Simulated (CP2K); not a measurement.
# Inner-shell spectrum of N-methylacetamide, part 2 of 3

Where do the core excitations of N-methylacetamide lie (C K edge), and which settings decide that?

CP2K 2026.2; core excitations of N-methylacetamide by linear-response TDDFT with core-valence separation.

So far. Step 2 (Geometry): The optimisation converged. Bond lengths (Å): C1–N2 1.455, N2–C3 1.372, C3–C4 1.519, C3–O5 1.236, C–H 1.096 to 1.101, N–H 1.013.

### Step 4. GW2X correction, C K edge

Level of this step: core excitations by linear-response TDDFT with core-valence separation, all-electron GAPW, PBEh(45%), GW2X correction of the core level (CP2K).

Changed: GW2X switched on. The orbitals of the earlier run with this functional and basis are copied in, so most of the SCF is skipped.

run.inp reads:

```
&GLOBAL
  PROJECT mol
  RUN_TYPE ENERGY
  PRINT_LEVEL LOW
  PREFERRED_DIAG_LIBRARY SCALAPACK
&END GLOBAL
&FORCE_EVAL
  &DFT
    BASIS_SET_FILE_NAME EMSL_BASIS_SETS
    POTENTIAL_FILE_NAME POTENTIAL
    AUTO_BASIS RI_XAS MEDIUM
    CHARGE 0
    &MGRID
      CUTOFF 300
      REL_CUTOFF 50
      NGRIDS 5
    &END MGRID
    &QS
      METHOD GAPW
    &END QS
    &POISSON
      PERIODIC NONE
      PSOLVER WAVELET
    &END POISSON
    &SCF
      SCF_GUESS RESTART
      EPS_SCF 1.0E-07
      MAX_SCF 60
    &END SCF
    &XC
      &XC_FUNCTIONAL
        &HYB_GGA_XC_PBEH
          _BETA 0.45
        &END HYB_GGA_XC_PBEH
      &END XC_FUNCTIONAL
      &HF
        FRACTION 0.45
        &MEMORY
          MAX_MEMORY 3600
        &END MEMORY
      &END HF
    &END XC
    &XAS_TDP
      &DONOR_STATES
        DEFINE_EXCITED BY_INDEX
        ATOM_LIST 1 3 4
        STATE_TYPES 1s 1s 1s
        N_SEARCH 5
        LOCALIZE
      &END DONOR_STATES
      TAMM_DANCOFF T
      N_EXCITED 30
      GRID C 150 200
      &KERNEL
        RI_REGION 3
        &XC_FUNCTIONAL
          &HYB_GGA_XC_PBEH
            _BETA 0.45
          &END HYB_GGA_XC_PBEH
        &END XC_FUNCTIONAL
        &EXACT_EXCHANGE
          FRACTION 0.45
        &END EXACT_EXCHANGE
      &END KERNEL
      &GW2X
      &END GW2X
    &END XAS_TDP
    &LOCALIZE
    &END LOCALIZE
  &END DFT
  &SUBSYS
    &CELL
      ABC 14 14 14
      PERIODIC NONE
    &END CELL
    &TOPOLOGY
      &CENTER_COORDINATES
      &END CENTER_COORDINATES
    &END TOPOLOGY
    &COORD
      C     1.899389    0.053078    0.190531
      N     0.536249   -0.388949   -0.062597
      C    -0.523877    0.479541   -0.000900
      C    -1.896428   -0.142018   -0.196906
      O    -0.365353    1.687635    0.208398
      H     2.054539    1.028217   -0.286119
      H     2.101861    0.166738    1.266480
      H     2.600903   -0.675501   -0.231548
      H     0.354085   -1.378075   -0.184849
      H    -2.429274   -0.132887    0.763720
      H    -1.862438   -1.174357   -0.569115
      H    -2.469654    0.476578   -0.897095
    &END COORD
    &KIND C
      BASIS_SET aug-cc-pVDZ
      POTENTIAL ALL
    &END KIND
    &KIND N
      BASIS_SET aug-cc-pVDZ
      POTENTIAL ALL
    &END KIND
    &KIND O
      BASIS_SET aug-cc-pVDZ
      POTENTIAL ALL
    &END KIND
    &KIND H
      BASIS_SET aug-cc-pVDZ
      POTENTIAL ALL
    &END KIND
  &END SUBSYS
&END FORCE_EVAL
```

Launch:

```bash
> OMP_NUM_THREADS=2 cp2k.psmp -i run.inp -o run.out
```

Numbers of over 12 decimals in the logs are rounded to 6 here.

Output:

```text
 [... SCF ...]
 Total energy:                                              -248.291276
 [...]
  # Start of calculations for donor state of type 1s for atom   3 of kind C
    The following localized MO(s) have been associated with the donor state(s)
    based on the overlap with the components of a minimal STO basis:
                                             Spin   MO index     overlap(sum)
                                                1          3          0.99821
    The next best overlap for spin 1 is 0.00000 for MO with index    1
    Mulliken population analysis retricted to the associated MO(s) yields:
                                                  Spin  MO index     charge
                                                     1         3      0.999
    - GW2X correction for donor MO with spin  1 and MO index    3:
                             iteration                convergence (eV)
                                     1                       11.340039
                                     2                        1.278848
                                     3                        0.007896
      Final GW2X shift for this donor MO (eV):   6.465720
    Calculations done:
    First singlet XAS excitation energy (eV):                289.789572
    Ionization potentials for XPS (GW2X):                    295.272817
  # Start of calculations for donor state of type 1s for atom   4 of kind C
    The following localized MO(s) have been associated with the donor state(s)
    based on the overlap with the components of a minimal STO basis:
                                             Spin   MO index     overlap(sum)
                                                1          5          0.99146
    The next best overlap for spin 1 is 0.00000 for MO with index    1
    Mulliken population analysis retricted to the associated MO(s) yields:
                                                  Spin  MO index     charge
                                                     1         5      0.991
    - GW2X correction for donor MO with spin  1 and MO index    5:
                             iteration                convergence (eV)
                                     1                       11.335654
[...]
Final GW2X shift for this donor MO (eV):   6.453393
    Calculations done:
    First singlet XAS excitation energy (eV):                290.229078
    Ionization potentials for XPS (GW2X):                    292.541449
  # Computing the RI 3-center Exchange integrals for batch    2(/   2) of 1 atoms of kind: C
  # Start of calculations for donor state of type 1s for atom   1 of kind C
    The following localized MO(s) have been associated with the donor state(s)
    based on the overlap with the components of a minimal STO basis:
                                             Spin   MO index     overlap(sum)
                                                1          4          0.99483
    The next best overlap for spin 1 is 0.00000 for MO with index    1
    Mulliken population analysis retricted to the associated MO(s) yields:
                                                  Spin  MO index     charge
                                                     1         4      0.995
    - GW2X correction for donor MO with spin  1 and MO index    4:
                             iteration                convergence (eV)
[...]
2                        1.264850
                                     3                        0.007813
      Final GW2X shift for this donor MO (eV):   6.535592
    Calculations done:
    First singlet XAS excitation energy (eV):                290.942630
    Ionization potentials for XPS (GW2X):                    293.271059
  !===========================================================================!
  !     End of TDDFPT driven X-rays absorption spectroscopy calculations      !
  !===========================================================================!
 ENERGY| Total FORCE_EVAL ( QS ) energy [hartree]           -247.026742
```

Elapsed: 28 s, on 2 threads of Arm Neoverse V2, shared host; peak memory 2.1 GiB.

The closing ENERGY line (-247.027 Ha) differs from the SCF total energy (-248.291 Ha); it is printed after the GW2X step and isn't used here.

Against PBEh(45%) in aug-cc-pVDZ, the leading lines move by +6.53 eV (C1, to 290.94), +6.47 eV (C3, to 289.79) and +6.45 eV (C4, to 290.23).

```
atom  GW2X shift (eV)  core ionisation energy (eV)  leading line (eV)  term value (eV)
  C1             6.54                       293.27             290.94             2.33
  C3             6.47                       295.27             289.79             5.48
  C4             6.45                       292.54             290.23             2.31
```

### Step 5. Another functional, C K edge

Changed: functional from PBEh(45%) to BHandHLYP.

run.inp reads:

```
&GLOBAL
  PROJECT mol
  RUN_TYPE ENERGY
  PRINT_LEVEL LOW
  PREFERRED_DIAG_LIBRARY SCALAPACK
&END GLOBAL
&FORCE_EVAL
  &DFT
    BASIS_SET_FILE_NAME EMSL_BASIS_SETS
    POTENTIAL_FILE_NAME POTENTIAL
    AUTO_BASIS RI_XAS MEDIUM
    CHARGE 0
    &MGRID
      CUTOFF 300
      REL_CUTOFF 50
      NGRIDS 5
    &END MGRID
    &QS
      METHOD GAPW
    &END QS
    &POISSON
      PERIODIC NONE
      PSOLVER WAVELET
    &END POISSON
    &SCF
      SCF_GUESS ATOMIC
      EPS_SCF 1.0E-07
      MAX_SCF 60
    &END SCF
    &XC
      &XC_FUNCTIONAL
        &HYB_GGA_XC_BHANDHLYP
        &END HYB_GGA_XC_BHANDHLYP
      &END XC_FUNCTIONAL
      &HF
        FRACTION 0.5
        &MEMORY
          MAX_MEMORY 3600
        &END MEMORY
      &END HF
    &END XC
    &XAS_TDP
      &DONOR_STATES
        DEFINE_EXCITED BY_INDEX
        ATOM_LIST 1 3 4
        STATE_TYPES 1s 1s 1s
        N_SEARCH 5
        LOCALIZE
      &END DONOR_STATES
      TAMM_DANCOFF T
      N_EXCITED 30
      GRID C 150 200
      &KERNEL
        RI_REGION 3
        &XC_FUNCTIONAL
          &HYB_GGA_XC_BHANDHLYP
          &END HYB_GGA_XC_BHANDHLYP
        &END XC_FUNCTIONAL
        &EXACT_EXCHANGE
          FRACTION 0.5
        &END EXACT_EXCHANGE
      &END KERNEL
    &END XAS_TDP
    &LOCALIZE
    &END LOCALIZE
  &END DFT
  &SUBSYS
    &CELL
      ABC 14 14 14
      PERIODIC NONE
    &END CELL
    &TOPOLOGY
      &CENTER_COORDINATES
      &END CENTER_COORDINATES
    &END TOPOLOGY
    &COORD
      C     1.899389    0.053078    0.190531
      N     0.536249   -0.388949   -0.062597
      C    -0.523877    0.479541   -0.000900
      C    -1.896428   -0.142018   -0.196906
      O    -0.365353    1.687635    0.208398
      H     2.054539    1.028217   -0.286119
      H     2.101861    0.166738    1.266480
      H     2.600903   -0.675501   -0.231548
      H     0.354085   -1.378075   -0.184849
      H    -2.429274   -0.132887    0.763720
      H    -1.862438   -1.174357   -0.569115
      H    -2.469654    0.476578   -0.897095
    &END COORD
    &KIND C
      BASIS_SET aug-cc-pVDZ
      POTENTIAL ALL
    &END KIND
    &KIND N
      BASIS_SET aug-cc-pVDZ
      POTENTIAL ALL
    &END KIND
    &KIND O
      BASIS_SET aug-cc-pVDZ
      POTENTIAL ALL
    &END KIND
    &KIND H
      BASIS_SET aug-cc-pVDZ
      POTENTIAL ALL
    &END KIND
  &END SUBSYS
&END FORCE_EVAL
```

Output:

```text
 [... SCF ...]
 Total energy:                                              -248.407667
 [...]
  # Start of calculations for donor state of type 1s for atom   3 of kind C
    The following localized MO(s) have been associated with the donor state(s)
    based on the overlap with the components of a minimal STO basis:
                                             Spin   MO index     overlap(sum)
                                                1          3          0.99806
[...]
Mulliken population analysis retricted to the associated MO(s) yields:
                                                  Spin  MO index     charge
                                                     1         4      0.995
    Calculations done:
    First singlet XAS excitation energy (eV):                286.261025
  !===========================================================================!
  !     End of TDDFPT driven X-rays absorption spectroscopy calculations      !
  !===========================================================================!
 ENERGY| Total FORCE_EVAL ( QS ) energy [hartree]           -248.407667
```

Wall time 78 s (2 threads); peak memory 2 GiB; 2.2 min of CPU time.

Against PBEh(45%) in aug-cc-pVDZ, the leading lines move by +1.85 eV (C1, to 286.26), +1.99 eV (C3, to 285.31) and +2.06 eV (C4, to 285.84); the strength of C1's goes from 0.0106 to 0.0111. The next line of C1 over the strength cut lies 1.20 eV higher, against 0.73.

### Step 6. GW2X on another functional, C K edge

Changed: functional from PBEh(45%) to BHandHLYP and GW2X switched on. The orbitals of the earlier run with this functional and basis are copied in, so most of the SCF is skipped.

run.inp reads:

```
&GLOBAL
  PROJECT mol
  RUN_TYPE ENERGY
  PRINT_LEVEL LOW
  PREFERRED_DIAG_LIBRARY SCALAPACK
&END GLOBAL
&FORCE_EVAL
  &DFT
    BASIS_SET_FILE_NAME EMSL_BASIS_SETS
    POTENTIAL_FILE_NAME POTENTIAL
    AUTO_BASIS RI_XAS MEDIUM
    CHARGE 0
    &MGRID
      CUTOFF 300
      REL_CUTOFF 50
      NGRIDS 5
    &END MGRID
    &QS
      METHOD GAPW
    &END QS
    &POISSON
      PERIODIC NONE
      PSOLVER WAVELET
    &END POISSON
    &SCF
      SCF_GUESS RESTART
      EPS_SCF 1.0E-07
      MAX_SCF 60
    &END SCF
    &XC
      &XC_FUNCTIONAL
        &HYB_GGA_XC_BHANDHLYP
        &END HYB_GGA_XC_BHANDHLYP
      &END XC_FUNCTIONAL
      &HF
        FRACTION 0.5
        &MEMORY
          MAX_MEMORY 3600
        &END MEMORY
      &END HF
    &END XC
    &XAS_TDP
      &DONOR_STATES
        DEFINE_EXCITED BY_INDEX
        ATOM_LIST 1 3 4
        STATE_TYPES 1s 1s 1s
        N_SEARCH 5
        LOCALIZE
      &END DONOR_STATES
      TAMM_DANCOFF T
      N_EXCITED 30
      GRID C 150 200
      &KERNEL
        RI_REGION 3
        &XC_FUNCTIONAL
          &HYB_GGA_XC_BHANDHLYP
          &END HYB_GGA_XC_BHANDHLYP
        &END XC_FUNCTIONAL
        &EXACT_EXCHANGE
          FRACTION 0.5
        &END EXACT_EXCHANGE
      &END KERNEL
      &GW2X
      &END GW2X
    &END XAS_TDP
    &LOCALIZE
    &END LOCALIZE
  &END DFT
  &SUBSYS
    &CELL
      ABC 14 14 14
      PERIODIC NONE
    &END CELL
    &TOPOLOGY
      &CENTER_COORDINATES
      &END CENTER_COORDINATES
    &END TOPOLOGY
    &COORD
      C     1.899389    0.053078    0.190531
      N     0.536249   -0.388949   -0.062597
      C    -0.523877    0.479541   -0.000900
      C    -1.896428   -0.142018   -0.196906
      O    -0.365353    1.687635    0.208398
      H     2.054539    1.028217   -0.286119
      H     2.101861    0.166738    1.266480
      H     2.600903   -0.675501   -0.231548
      H     0.354085   -1.378075   -0.184849
      H    -2.429274   -0.132887    0.763720
      H    -1.862438   -1.174357   -0.569115
      H    -2.469654    0.476578   -0.897095
    &END COORD
    &KIND C
      BASIS_SET aug-cc-pVDZ
      POTENTIAL ALL
    &END KIND
    &KIND N
      BASIS_SET aug-cc-pVDZ
      POTENTIAL ALL
    &END KIND
    &KIND O
      BASIS_SET aug-cc-pVDZ
      POTENTIAL ALL
    &END KIND
    &KIND H
      BASIS_SET aug-cc-pVDZ
      POTENTIAL ALL
    &END KIND
  &END SUBSYS
&END FORCE_EVAL
```

Output:

```text
 [... SCF ...]
 Total energy:                                              -248.407667
 [...]
  # Start of calculations for donor state of type 1s for atom   3 of kind C
    The following localized MO(s) have been associated with the donor state(s)
    based on the overlap with the components of a minimal STO basis:
                                             Spin   MO index     overlap(sum)
                                                1          3          0.99806
[...]
3                        0.007992
      Final GW2X shift for this donor MO (eV):   4.081052
    Calculations done:
    First singlet XAS excitation energy (eV):                290.342070
    Ionization potentials for XPS (GW2X):                    293.313344
  !===========================================================================!
  !     End of TDDFPT driven X-rays absorption spectroscopy calculations      !
  !===========================================================================!
 ENERGY| Total FORCE_EVAL ( QS ) energy [hartree]           -247.027056
```

It took 27 s on 2 threads; peak memory 2.1 GiB; 47 s of CPU time.

The closing ENERGY line (-247.027 Ha) differs from the SCF total energy (-248.408 Ha); it is printed after the GW2X step and isn't used here.

Against PBEh(45%) in aug-cc-pVDZ, the leading lines move by +5.93 eV (C1, to 290.34), +6.04 eV (C3, to 289.36) and +6.06 eV (C4, to 289.84). The next line of C1 over the strength cut lies 1.20 eV higher, against 0.73.

```
atom  GW2X shift (eV)  core ionisation energy (eV)  leading line (eV)  term value (eV)
  C1             4.08                       293.31             290.34             2.97
  C3             4.05                       295.42             289.36             6.06
  C4             4.00                       292.59             289.84             2.75
```

### Step 7. Another basis, C K edge

Changed: basis from aug-cc-pVDZ to 6-31G*.

run.inp reads:

```
&GLOBAL
  PROJECT mol
  RUN_TYPE ENERGY
  PRINT_LEVEL LOW
  PREFERRED_DIAG_LIBRARY SCALAPACK
&END GLOBAL
&FORCE_EVAL
  &DFT
    BASIS_SET_FILE_NAME EMSL_BASIS_SETS
    POTENTIAL_FILE_NAME POTENTIAL
    AUTO_BASIS RI_XAS MEDIUM
    CHARGE 0
    &MGRID
      CUTOFF 300
      REL_CUTOFF 50
      NGRIDS 5
    &END MGRID
    &QS
      METHOD GAPW
    &END QS
    &POISSON
      PERIODIC NONE
      PSOLVER WAVELET
    &END POISSON
    &SCF
      SCF_GUESS ATOMIC
      EPS_SCF 1.0E-07
      MAX_SCF 60
    &END SCF
    &XC
      &XC_FUNCTIONAL
        &HYB_GGA_XC_PBEH
          _BETA 0.45
        &END HYB_GGA_XC_PBEH
      &END XC_FUNCTIONAL
      &HF
        FRACTION 0.45
        &MEMORY
          MAX_MEMORY 3600
        &END MEMORY
      &END HF
    &END XC
    &XAS_TDP
      &DONOR_STATES
        DEFINE_EXCITED BY_INDEX
        ATOM_LIST 1 3 4
        STATE_TYPES 1s 1s 1s
        N_SEARCH 5
        LOCALIZE
      &END DONOR_STATES
      TAMM_DANCOFF T
      N_EXCITED 30
      GRID C 150 200
      &KERNEL
        RI_REGION 3
        &XC_FUNCTIONAL
          &HYB_GGA_XC_PBEH
            _BETA 0.45
          &END HYB_GGA_XC_PBEH
        &END XC_FUNCTIONAL
        &EXACT_EXCHANGE
          FRACTION 0.45
        &END EXACT_EXCHANGE
      &END KERNEL
    &END XAS_TDP
    &LOCALIZE
    &END LOCALIZE
  &END DFT
  &SUBSYS
    &CELL
      ABC 14 14 14
      PERIODIC NONE
    &END CELL
    &TOPOLOGY
      &CENTER_COORDINATES
      &END CENTER_COORDINATES
    &END TOPOLOGY
    &COORD
      C     1.899389    0.053078    0.190531
      N     0.536249   -0.388949   -0.062597
      C    -0.523877    0.479541   -0.000900
      C    -1.896428   -0.142018   -0.196906
      O    -0.365353    1.687635    0.208398
      H     2.054539    1.028217   -0.286119
      H     2.101861    0.166738    1.266480
      H     2.600903   -0.675501   -0.231548
      H     0.354085   -1.378075   -0.184849
      H    -2.429274   -0.132887    0.763720
      H    -1.862438   -1.174357   -0.569115
      H    -2.469654    0.476578   -0.897095
    &END COORD
    &KIND C
      BASIS_SET 6-31G*
      POTENTIAL ALL
    &END KIND
    &KIND N
      BASIS_SET 6-31G*
      POTENTIAL ALL
    &END KIND
    &KIND O
      BASIS_SET 6-31G*
      POTENTIAL ALL
    &END KIND
    &KIND H
      BASIS_SET 6-31G*
      POTENTIAL ALL
    &END KIND
  &END SUBSYS
&END FORCE_EVAL
```

Output:

```text
 [... SCF ...]
 Total energy:                                              -248.248868
 [...]
  # Start of calculations for donor state of type 1s for atom   3 of kind C
    The following localized MO(s) have been associated with the donor state(s)
    based on the overlap with the components of a minimal STO basis:
                                             Spin   MO index     overlap(sum)
                                                1          3          1.00001
[...]
Mulliken population analysis retricted to the associated MO(s) yields:
                                                  Spin  MO index     charge
                                                     1         4      0.999
    Calculations done:
    First singlet XAS excitation energy (eV):                285.528639
  !===========================================================================!
  !     End of TDDFPT driven X-rays absorption spectroscopy calculations      !
  !===========================================================================!
 ENERGY| Total FORCE_EVAL ( QS ) energy [hartree]           -248.248868
```

Elapsed: 42 s, on 2 threads; peak memory 1.5 GiB.

Against PBEh(45%) in aug-cc-pVDZ, the leading lines move by +1.12 eV (C1, to 285.53) and +0.12 eV (C3, to 283.44); the strength of C1's goes from 0.0106 to 0.0317, so the two may not be the same state. For C4 the rule picks another line of the list in the two runs, so no shift is given. The next line of C1 over the strength cut lies 0.09 eV higher, against 0.73.

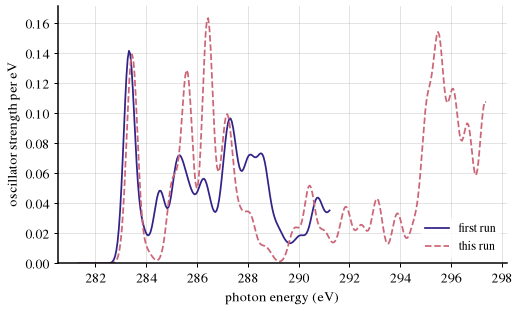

This run beside the first.

(Part 2 of 3 ends here.)

[Banner, clock and machine lines of the logs are left out without a mark of their own.]

[Logs are printed without paths, hosts, clocks, repeated set-up lines and the standing remarks that a program may print on its own settings, such as how far it seeks lower states.]

[Hosts, paths, dates, database ids (printed as entryN), source tags and the programs' standing remarks are cut or masked in the printed files.]
